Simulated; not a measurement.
# Binding across the interface in twisted fluorographene bilayer, 52.66° (488 atoms), part 2 of 2

Aim: the interaction energy between the two parts of twisted fluorographene bilayer, 52.66° (488 atoms) and its distance dependence.

Kohn-Sham DFT, PBE+D3(BJ), PAW (set soft_2), plane waves.

So far. Step 2 (Single point at the start): The r.m.s. force at the start is 0.37 eV/Å. Step 3 (Relaxation): The relaxation converged after 4 steps, 2.09 eV below its start, with a largest force component of 0.0082 eV/Å.

## 6. The upper part alone

The upper part (layer 2) is solved alone in the same way (parts and shifted cells take a small Fermi–Dirac smearing, in case cut bonds close the gap).

input.yaml

```yaml
crystal:
  lattice:
    - [20.3066, 0.0, 0.0]
    - [-10.1533, 17.58603, 0.0]
    - [0.0, 0.0, 25.14]
  atoms:
    - { symbol: C, position: [0.42792, 0.6679, 0.62867] }
    - { symbol: C, position: [0.43339, 0.74447, 0.60924] }
    - { symbol: F, position: [0.42787, 0.66775, 0.68322] }
    - { symbol: F, position: [0.43344, 0.74464, 0.55471] }
    - { symbol: C, position: [0.44425, 0.8974, 0.62916] }
    - { symbol: C, position: [0.44977, 0.97398, 0.60971] }
    [... 232 atom lines left out ...]
    - { symbol: F, position: [0.54259, 0.27462, 0.6838] }
    - { symbol: F, position: [0.54834, 0.35087, 0.55497] }
    - { symbol: C, position: [0.5591, 0.504, 0.62874] }
    - { symbol: C, position: [0.56457, 0.58048, 0.60908] }
    - { symbol: F, position: [0.55905, 0.50407, 0.68329] }
    - { symbol: F, position: [0.56462, 0.58046, 0.55455] }
kpoints:
  mp_grid: { grid: [3, 3, 1] }
hamiltonian:
  xc: pbe
  dispersion: d3bj
scf:
  occupations: { method: fermi_dirac, width: 0.05 }
output:
  forces: true
  eigenvalues: true
  write_density: true
  write_potential: true
  volumetric_format: npy
```

The run is started by

```
$ dft run input.yaml --threads 32 --pin off --max-ram 143360MiB --backend cuda --events-out ev --progress --plain --runs-dir out
```

Numbers of over 12 decimals in the logs are rounded to 6 here.

The program printed:

```text
[...]
GPU FFT provider: cuFFT
GPU libraries: cuBLAS 13.8.1, cuFFT 12.4.0, cuSOLVER 12.3.2
[...]
Crystal: 244 atoms, lattice volume = 8977.808 Å³
Basis set: ecut = 420 eV, 175279 PW (Γ), exchange–correlation on 288×288×360 points (8 copies of the dense FFT grid, shifted against one another)
Bands: 915, of which v1, the nominal top of the filled ones, is band 671 counted from 1 (670 counted from 0)
Symmetry: 1 space group operations
[...]
k-points: 5 of 9 (time reversal used)
[...]
GPU buffer pool allocated for 3732480 grid points (all kernels)
[...]
SCF iter   1: F=—  HF=-129113.333279 eV  |F-HF|=—  |Δ(HF+E_count)|=         —  Δρ=4.22e-3  dr2=6.12e-1  ethr=1.77e-3  ⟨swp⟩=7.0  Hψ=19665  notcnv=0  defer=1071
[...]
SCF iter   7: F=—  HF=-129113.220694 eV  |F-HF|=—  |Δ(HF+E_count)|=   1.98e-6  Δρ=4.38e-6  dr2=6.93e-7  ethr=1.46e-9  ⟨swp⟩=2.0  Hψ=5619  notcnv=0  defer=1108
SCF iter   8: F=-129113.220698 eV  HF=-129113.220698 eV  |F-HF|=2.10e-7  |Δ(HF+E_count)|=   4.60e-6  Δρ=1.53e-6  dr2=8.98e-8  ethr=7.45e-12  ⟨swp⟩=32.0  Hψ=55275  notcnv=0
SCF 1 converged in 8 iterations: F = -129113.220698 eV  dr2 = 8.98e-8
[...]
SCF converged after 8 iterations
Free energy (F): -129113.220698 eV
[...]
Internal energy: -129113.220698 eV  (E = F + TS)
E sigma→0 (E₀):  -129113.220698 eV
Fermi energy:    -3.174127 eV
[...]
Σ components = -129113.220698   (vs F -129113.220698, Δ=0.00e0)
--- Forces (eV/Å), atoms counted from 1 ---
[... 244 lines of forces left out ...]
  max |Σ_I F_I| component: 4.58e-4 eV/Å
--- Band table (eV; the first three rows and the last of 5) ---
```

It took 26 s on 1 × NVIDIA GB200 with 32 threads of Arm Neoverse V2, shared host; peak memory 3.5 GiB; 98 s of CPU time.

The whole (-258229.297 eV) less the lower (-129113.221 eV) and the upper part (-129113.221 eV) leaves -2.855 eV.

## 7. Upper part moved by +0.3 Å

Moving the upper part rigidly maps the well in which it sits.

input.yaml

```yaml
crystal:
  lattice:
    - [20.3066, 0.0, 0.0]
    - [-10.1533, 17.58603, 0.0]
    - [0.0, 0.0, 25.14]
  atoms:
    - { symbol: C, position: [0.08737, 0.8633, 0.391] }
    - { symbol: C, position: [0.0928, 0.79226, 0.3714] }
    - { symbol: F, position: [0.08744, 0.86332, 0.44554] }
    - { symbol: F, position: [0.09274, 0.79224, 0.31685] }
    - { symbol: C, position: [0.15295, 0.01085, 0.39091] }
    - { symbol: C, position: [0.15837, 0.93978, 0.37134] }
    [... 476 atom lines left out ...]
    - { symbol: F, position: [0.54259, 0.27462, 0.69573] }
    - { symbol: F, position: [0.54834, 0.35087, 0.5669] }
    - { symbol: C, position: [0.5591, 0.504, 0.64067] }
    - { symbol: C, position: [0.56457, 0.58048, 0.62101] }
    - { symbol: F, position: [0.55905, 0.50407, 0.69522] }
    - { symbol: F, position: [0.56462, 0.58046, 0.56648] }
kpoints:
  mp_grid: { grid: [3, 3, 1] }
hamiltonian:
  xc: pbe
  dispersion: d3bj
scf:
  occupations: { method: fermi_dirac, width: 0.05 }
output:
  forces: true
  eigenvalues: true
```

The program printed:

```text
[...]
GPU FFT provider: cuFFT
GPU libraries: cuBLAS 13.8.1, cuFFT 12.4.0, cuSOLVER 12.3.2
[...]
Crystal: 488 atoms, lattice volume = 8977.808 Å³
Basis set: ecut = 420 eV, 175279 PW (Γ), exchange–correlation on 288×288×360 points (8 copies of the dense FFT grid, shifted against one another)
Bands: 1830, of which v1, the nominal top of the filled ones, is band 1342 counted from 1 (1341 counted from 0)
Symmetry: 1 space group operations
[...]
k-points: 5 of 9 (time reversal used)
[...]
GPU buffer pool allocated for 3732480 grid points (all kernels)
[...]
SCF iter   1: F=—  HF=-258229.243428 eV  |F-HF|=—  |Δ(HF+E_count)|=         —  Δρ=6.14e-3  dr2=1.26e0  ethr=1.77e-3  ⟨swp⟩=8.0  Hψ=40970  notcnv=0  defer=2145
[...]
SCF iter   5: F=—  HF=-258229.033454 eV  |F-HF|=—  |Δ(HF+E_count)|=   1.48e-2  Δρ=4.37e-5  dr2=1.31e-4  ethr=7.86e-8  ⟨swp⟩=2.0  Hψ=13452  notcnv=0  defer=891
[...]
SCF iter   9: F=—  HF=-258229.043074 eV  |F-HF|=—  |Δ(HF+E_count)|=   1.54e-6  Δρ=1.70e-6  dr2=1.22e-7  ethr=3.73e-12  ⟨swp⟩=16.0  Hψ=38232  notcnv=0
SCF iter  10: F=-258229.043074 eV  HF=-258229.043074 eV  |F-HF|=1.13e-8  |Δ(HF+E_count)|=   2.53e-7  Δρ=4.95e-7  dr2=1.57e-8  ethr=3.73e-12  ⟨swp⟩=6.2  Hψ=23480  notcnv=0
SCF 1 converged in 10 iterations: F = -258229.043074 eV  dr2 = 1.57e-8
[...]
SCF converged after 10 iterations
Free energy (F): -258229.043074 eV
[...]
Internal energy: -258229.043074 eV  (E = F + TS)
E sigma→0 (E₀):  -258229.043074 eV
Fermi energy:    -0.317662 eV
[...]
Σ components = -258229.043074   (vs F -258229.043074, Δ=0.00e0)
--- Forces (eV/Å), atoms counted from 1 ---
[... 488 lines of forces left out ...]
  max |Σ_I F_I| component: 2.24e-5 eV/Å
--- Band table (eV; the first three rows and the last of 5) ---
```

It took 40 s on 1 × NVIDIA GB200 with 32 threads; peak memory 3.2 GiB; 85 s of CPU time.

Upper part moved by +0.3 Å: the energy stands 0.254 eV above that of the reference.

## 8. Upper part moved by -0.3 Å

Another point of the curve.

Input and log are left out; they have the form of those shown for this kind of step.

Elapsed: 37 s, on 1 × NVIDIA GB200 with 32 threads of Arm Neoverse V2, shared host; peak memory 3.3 GiB; 79 s of CPU time.

Upper part moved by -0.3 Å: the energy stands 0.889 eV above that of the reference.

## 9. Upper part moved by +0.8 Å

Another point of the curve.

Input and log are left out; they have the form of those shown for this kind of step.

It took 37 s on 1 × NVIDIA GB200 with 32 threads of Arm Neoverse V2, shared host; peak memory 3.2 GiB.

Upper part moved by +0.8 Å: the energy stands 1.03 eV above that of the reference.

## 10. Upper part moved by +1.6 Å

Another point of the curve.

Input and log are left out; they have the form of those shown for this kind of step.

Wall time 37 s (1 × NVIDIA GB200 with 32 threads of Arm Neoverse V2, shared host); peak memory 3.2 GiB; 79 s of CPU time.

Upper part moved by +1.6 Å: the energy stands 1.87 eV above that of the reference.

## 11. Upper part moved by +3 Å

Another point of the curve.

Input and log are left out; they have the form of those shown for this kind of step.

Elapsed: 35 s, on 1 × NVIDIA GB200 with 32 threads of Arm Neoverse V2, shared host; peak memory 3.1 GiB.

Upper part moved by +3 Å: the energy stands 2.42 eV above that of the reference.

## 12. Whole cell, r2SCAN+D4

The three cells are solved again with another functional, at the same geometry, to see how much of the binding hangs on it.

This step: Kohn-Sham DFT, r2SCAN+D4, PAW (set soft_2), plane waves.

input.yaml

```yaml
crystal:
  lattice:
    - [20.3066, 0.0, 0.0]
    - [-10.1533, 17.58603, 0.0]
    - [0.0, 0.0, 25.14]
  atoms:
    [... the 488 atom lines of step 4 ...]
kpoints:
  mp_grid: { grid: [3, 3, 1] }
hamiltonian:
  xc: r2scan
  dispersion: d4
scf:
  occupations: { method: fixed }
output:
  forces: true
```

The program printed:

```text
[...]
GPU FFT provider: cuFFT
GPU libraries: cuBLAS 13.8.1, cuFFT 12.4.0, cuSOLVER 12.3.2
[...]
Crystal: 488 atoms, lattice volume = 8977.808 Å³
Basis set: ecut = 500 eV, 227551 PW (Γ), exchange–correlation on 600×600×768 points (64 copies of the dense FFT grid, shifted against one another)
Bands: 1830, of which v1, the nominal top of the filled ones, is band 1342 counted from 1 (1341 counted from 0)
Symmetry: 1 space group operations
[...]
k-points: 5 of 9 (time reversal used)
[...]
GPU buffer pool allocated for 4320000 grid points (all kernels)
[...]
SCF iter   1: F=—  HF=-258735.054356 eV  |F-HF|=—  |Δ(HF+E_count)|=         —  Δρ=1.00e-2  dr2=5.70e0  dr2_τ=5.08e1  ethr=1.77e-3  ⟨swp⟩=6.0  Hψ=34278  notcnv=0  defer=2425
[...]
SCF iter  10: F=-258744.692259 eV  HF=-258744.692259 eV  |F-HF|=4.25e-9  |Δ(HF+E_count)|=   1.76e-7  Δρ=3.80e-7  dr2=9.03e-9  dr2_τ=9.67e-10  ethr=1.35e-12  ⟨swp⟩=1.2  Hψ=34117  notcnv=0
[...]
SCF 1 converged in 10 iterations: F = -258744.692259 eV  dr2 = 9.03e-9
[...]
SCF converged after 10 iterations
an eigenvalue changed by more than its tolerance at an iteration that met the thresholds in force, so the SCF went on 1 time: the last check found none over its tolerance
Free energy (F): -258744.692259 eV
[...]
Internal energy: -258744.692259 eV  (E = F + TS)
E sigma→0 (E₀):  -258744.692259 eV
Fermi energy:    -2.251492 eV
[...]
--- Forces (eV/Å), atoms counted from 1 ---
[... 488 lines of forces left out ...]
  max |Σ_I F_I| component: 2.91e-5 eV/Å
```

The job ended after 71 s (1 × NVIDIA GB200 with 32 threads; peak memory 12 GiB).

## 13. Lower part, r2SCAN+D4

A part alone at that level.

input.yaml, the sections that differ from step 12:

```yaml
crystal:
  lattice:
    - [20.3066, 0.0, 0.0]
    - [-10.1533, 17.58603, 0.0]
    - [0.0, 0.0, 25.14]
  atoms:
    [... the 244 atom lines of step 5 ...]
scf:
  occupations: { method: fermi_dirac, width: 0.05 }
# kpoints, hamiltonian, output: as in step 12
```

The program printed:

```text
[...]
GPU FFT provider: cuFFT
GPU libraries: cuBLAS 13.8.1, cuFFT 12.4.0, cuSOLVER 12.3.2
[...]
Crystal: 244 atoms, lattice volume = 8977.808 Å³
Basis set: ecut = 500 eV, 227551 PW (Γ), exchange–correlation on 600×600×768 points (64 copies of the dense FFT grid, shifted against one another)
Bands: 915, of which v1, the nominal top of the filled ones, is band 671 counted from 1 (670 counted from 0)
Symmetry: 1 space group operations
[...]
k-points: 5 of 9 (time reversal used)
[...]
GPU buffer pool allocated for 4320000 grid points (all kernels)
[...]
SCF iter   1: F=—  HF=-129365.813590 eV  |F-HF|=—  |Δ(HF+E_count)|=         —  Δρ=7.18e-3  dr2=3.13e0  dr2_τ=2.53e1  ethr=1.77e-3  ⟨swp⟩=8.0  Hψ=20316  notcnv=0  defer=970
[...]
SCF iter   9: F=-129370.657791 eV  HF=-129370.657791 eV  |F-HF|=9.25e-8  |Δ(HF+E_count)|=   7.47e-8  Δρ=8.08e-7  dr2=2.18e-8  dr2_τ=5.88e-9  ethr=7.45e-12  ⟨swp⟩=4.0  Hψ=13355  notcnv=0
SCF 1 converged in 9 iterations: F = -129370.657791 eV  dr2 = 2.18e-8
[...]
SCF converged after 9 iterations
Free energy (F): -129370.657791 eV
[...]
Internal energy: -129370.657791 eV  (E = F + TS)
E sigma→0 (E₀):  -129370.657791 eV
Fermi energy:    -3.274091 eV
[...]
--- Forces (eV/Å), atoms counted from 1 ---
[... 244 lines of forces left out ...]
  max |Σ_I F_I| component: 5.46e-5 eV/Å
```

Wall time 21 s (1 × NVIDIA GB200 with 32 threads); peak memory 3.1 GiB.

## 14. Upper part, r2SCAN+D4

A part alone at that level.

Changes to input.yaml since step 13:

```diff
@@ -6,3 +6,3 @@
   atoms:
-    [... the 244 atom lines of step 5 ...]
+    [... the 244 atom lines of step 6 ...]
 kpoints:
```

The program printed:

```text
[...]
GPU FFT provider: cuFFT
GPU libraries: cuBLAS 13.8.1, cuFFT 12.4.0, cuSOLVER 12.3.2
[...]
Crystal: 244 atoms, lattice volume = 8977.808 Å³
Basis set: ecut = 500 eV, 227551 PW (Γ), exchange–correlation on 600×600×768 points (64 copies of the dense FFT grid, shifted against one another)
Bands: 915, of which v1, the nominal top of the filled ones, is band 671 counted from 1 (670 counted from 0)
Symmetry: 1 space group operations
[...]
k-points: 5 of 9 (time reversal used)
[...]
GPU buffer pool allocated for 4320000 grid points (all kernels)
[...]
SCF iter   1: F=—  HF=-129365.816738 eV  |F-HF|=—  |Δ(HF+E_count)|=         —  Δρ=7.17e-3  dr2=3.13e0  dr2_τ=2.53e1  ethr=1.77e-3  ⟨swp⟩=8.0  Hψ=20357  notcnv=0  defer=967
[...]
SCF iter   9: F=-129370.658040 eV  HF=-129370.658040 eV  |F-HF|=9.27e-8  |Δ(HF+E_count)|=   8.03e-8  Δρ=7.95e-7  dr2=2.07e-8  dr2_τ=5.89e-9  ethr=7.45e-12  ⟨swp⟩=4.0  Hψ=13355  notcnv=0
SCF 1 converged in 9 iterations: F = -129370.658040 eV  dr2 = 2.07e-8
[...]
SCF converged after 9 iterations
Free energy (F): -129370.658040 eV
[...]
Internal energy: -129370.658040 eV  (E = F + TS)
E sigma→0 (E₀):  -129370.658040 eV
Fermi energy:    -3.274051 eV
[...]
--- Forces (eV/Å), atoms counted from 1 ---
[... 244 lines of forces left out ...]
  max |Σ_I F_I| component: 2.93e-5 eV/Å
```

It took 21 s on 1 × NVIDIA GB200 with 32 threads; peak memory 3.2 GiB; 62 s of CPU time.

At this level the whole less its parts is -3.376 eV.

## 15. Whole cell, revPBE+D3(BJ)

The three cells are solved again with another functional, at the same geometry, to see how much of the binding hangs on it.

This step: Kohn-Sham DFT, revPBE+D3(BJ), PAW (set soft_2), plane waves.

Input and log are left out; they have the form of those shown for this kind of step.

Run time: 31 s. Hardware: 1 × NVIDIA GB200 with 32 threads of Arm Neoverse V2, shared host; peak memory 3.4 GiB; 68 s of CPU time.

## 16. Lower part, revPBE+D3(BJ)

A part alone at that level.

Input and log are left out; they have the form of those shown for this kind of step.

Elapsed: 12 s, on 1 × NVIDIA GB200 with 32 threads of Arm Neoverse V2, shared host; peak memory 2.7 GiB; 52 s of CPU time.

That memory is the host's; the program planned 178 GiB on the GPU.

## 17. Upper part, revPBE+D3(BJ)

A part alone at that level.

Changes to input.yaml since step 14:

```diff
@@ -10,4 +10,4 @@
 hamiltonian:
-  xc: r2scan
-  dispersion: d4
+  xc: revpbe
+  dispersion: d3bj
 scf:
```

The program printed:

```text
[...]
device memory: the entry about to start is reckoned to put 178.2 GiB on a device that reports 182.5 GiB free
GPU FFT provider: cuFFT
GPU libraries: cuBLAS 13.8.1, cuFFT 12.4.0, cuSOLVER 12.3.2
[...]
Crystal: 244 atoms, lattice volume = 8977.808 Å³
Basis set: ecut = 420 eV, 175279 PW (Γ), exchange–correlation on 288×288×360 points (8 copies of the dense FFT grid, shifted against one another)
Bands: 915, of which v1, the nominal top of the filled ones, is band 671 counted from 1 (670 counted from 0)
Symmetry: 1 space group operations
[...]
k-points: 5 of 9 (time reversal used)
[...]
GPU buffer pool allocated for 3732480 grid points (all kernels)
[...]
SCF iter   1: F=—  HF=-129430.382722 eV  |F-HF|=—  |Δ(HF+E_count)|=         —  Δρ=4.86e-3  dr2=9.22e-1  ethr=1.77e-3  ⟨swp⟩=8.0  Hψ=19879  notcnv=0  defer=833
[...]
SCF iter   9: F=-129430.256237 eV  HF=-129430.256237 eV  |F-HF|=1.07e-8  |Δ(HF+E_count)|=   1.08e-6  Δρ=1.20e-6  dr2=7.96e-8  ethr=7.45e-12  ⟨swp⟩=4.0  Hψ=12694  notcnv=0
SCF 1 converged in 9 iterations: F = -129430.256237 eV  dr2 = 7.96e-8
[...]
SCF converged after 9 iterations
Free energy (F): -129430.256237 eV
[...]
Internal energy: -129430.256237 eV  (E = F + TS)
E sigma→0 (E₀):  -129430.256237 eV
Fermi energy:    -3.006035 eV
[...]
Σ components = -129430.256237   (vs F -129430.256237, Δ=0.00e0)
--- Forces (eV/Å), atoms counted from 1 ---
[... 244 lines of forces left out ...]
  max |Σ_I F_I| component: 4.51e-4 eV/Å
```

It took 12 s on 1 × NVIDIA GB200 with 32 threads; peak memory 2.8 GiB.

That memory is the host's; the program planned 178 GiB on the GPU.

At this level the whole less its parts is -2.820 eV.

## 18. Whole cell, LDA

The three cells are solved again with another functional, at the same geometry, to see how much of the binding hangs on it.

This step: Kohn-Sham DFT, LDA, PAW (set soft_2), plane waves.

Input and log are left out; they have the form of those shown for this kind of step.

Run time: 27 s. Hardware: 1 × NVIDIA GB200 with 32 threads of Arm Neoverse V2, shared host; peak memory 3.3 GiB; 61 s of CPU time.

## 19. Lower part, LDA

A part alone at that level.

Input and log are left out; they have the form of those shown for this kind of step.

Elapsed: 11 s, on 1 × NVIDIA GB200 with 32 threads of Arm Neoverse V2, shared host; peak memory 2.6 GiB; 49 s of CPU time.

That memory is the host's; the program planned 178 GiB on the GPU.

## 20. Upper part, LDA

A part alone at that level.

Input and log are left out; they have the form of those shown for this kind of step.

The job ended after 11 s (1 × NVIDIA GB200 with 32 threads of Arm Neoverse V2, shared host; peak memory 2.6 GiB).

That memory is the host's; the program planned 178 GiB on the GPU.

At this level the whole less its parts is -1.506 eV.

## 21. Interaction energy

Whole cell less its two parts, each frozen at the geometry of the whole and solved in the same cell with the same functional, so that energy zeros cancel. The upper part is 'layer 2' and the lower part 'layer 1'. The nearest atoms of the two parts stand 2.79 Å apart. The face is 357.1 Å².

| functional | interaction energy (eV) | of it, the added dispersion term (eV) | per area (meV/Å²) | per area (J/m²) | per atom of the upper part (meV) |
| --- | --- | --- | --- | --- | --- |
| PBE+D3(BJ) | -2.855 | -3.067 | -8.0 | -0.13 | -11.7 |
| r2SCAN+D4 | -3.376 | -2.311 | -9.5 | -0.15 | -13.8 |
| revPBE+D3(BJ) | -2.820 | -4.370 | -7.9 | -0.13 | -11.6 |
| LDA | -1.506 | - | -4.2 | -0.07 | -6.2 |

## 22. Energy against separation

The upper part is moved rigidly along the normal from its place in the reference.

| shift (Å) | energy change (eV) | per area (meV/Å²) | share of the binding lost (%) | gap (eV) |
| --- | --- | --- | --- | --- |
| -0.3 | 0.889 | 2.49 | - | 3.08 |
| +0.0 | 0.000 | 0.00 | - | 3.10 |
| +0.3 | 0.254 | 0.71 | 9 | 3.11 |
| +0.8 | 1.035 | 2.90 | 36 | 3.13 |
| +1.6 | 1.872 | 5.24 | 66 | 3.17 |
| +3.0 | 2.420 | 6.78 | 85 | 3.20 |

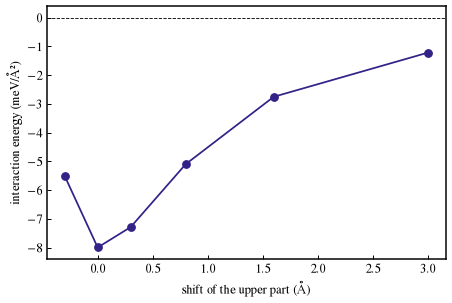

Interaction energy against the shift of the upper part; zero is the parts apart.

## 23. Levels of whole and parts

| cell | gap (eV) | vacuum level at the upper face, over the highest filled level, or over E_F where no gap is given (eV) | moment (μB) |
| --- | --- | --- | --- |
| whole | 3.10 | 7.70 | no spin |
| lower part | 3.21 | 7.69 | no spin |
| upper part | 3.21 | 7.70 | no spin |

## 24. Findings

The parts bind with 8.0 meV/Å² (2.86 eV for the cell) at the level PBE+D3(BJ). The added dispersion term contributes -3.067 eV, the functional itself 0.212 eV. At this one geometry the functionals range from -9.5 (r2SCAN+D4) to -4.2 meV/Å² (LDA). The curvature over ±0.3 Å is 0.57×10²⁰ N/m³, and the energy rises faster on the near side. At +3.0 Å, 85 % of the binding is lost; the shift also narrows the vacuum to the periodic image. On the run's k-points the gap of the whole, 3.10 eV, lies 0.11 eV under the smaller of the parts'.

**Limits.** The functionals run at their own default cutoffs. The parts are frozen, so the energy of their deformation isn't counted. No correction is made for dipoles across the vacuum, and the parts also feel their periodic images through it.

The DFT runs together took 11 min of wall time.

[Logs are printed without paths, hosts, clocks, repeated set-up lines and the standing remarks that a program may print on its own settings, such as how far it seeks lower states.]

[Hosts, paths, dates, database ids (printed as entryN), source tags and the programs' standing remarks are cut or masked in the printed files.]
